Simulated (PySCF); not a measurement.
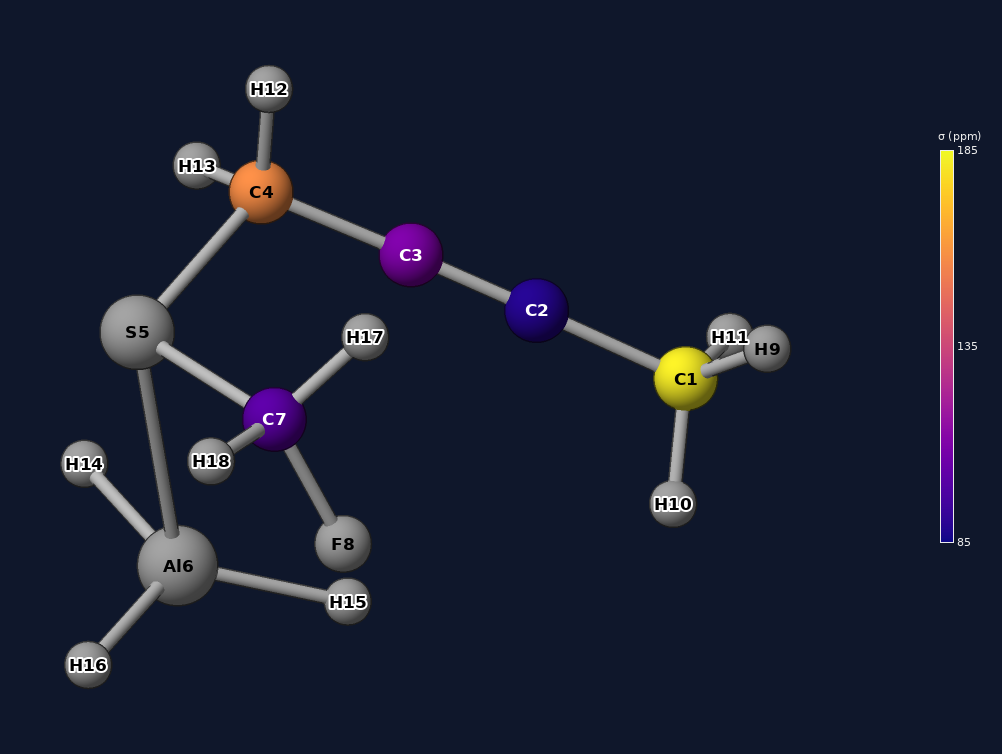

Atoms are coloured by their isotropic NMR shieldings (C only, the others grey). The geometry was computed by an optimisation with GFN2-xTB. No frequency run is at hand to confirm it as a minimum. Level of theory: GIAO PBE0/pcSseg-1 NMR shielding, non-relativistic, gas phase (PySCF 2.14.0).

Q: Which C atom is the most shielded (lowest chemical shift)?

A: C1 (181.8 ppm).

Q: Which C atom is the least shielded (highest chemical shift)?

A: C2 (89.1 ppm).

Q: How wide is the range of C shifts?

A: 92.7 ppm.

List the isotropic NMR shieldings of the C atoms.

| atom | σ (ppm) |
| --- | --- |
| C1 | 181.8 |
| C2 | 89.1 |
| C3 | 110.3 |
| C4 | 157.3 |
| C7 | 101.7 |

The geometry is semi-empirical. Around Al such bond lengths and angles can be off by a tenth of an ångström or more and by several degrees, and values that hang on the shape move with them.

Timing: the PBE0/pcSseg-1 NMR shielding run behind this (18 atoms in its input) took 63 s on one thread of Arm Neoverse N1, with a peak memory of 0.83 GiB. The host was shared with other jobs, which can slow a run.
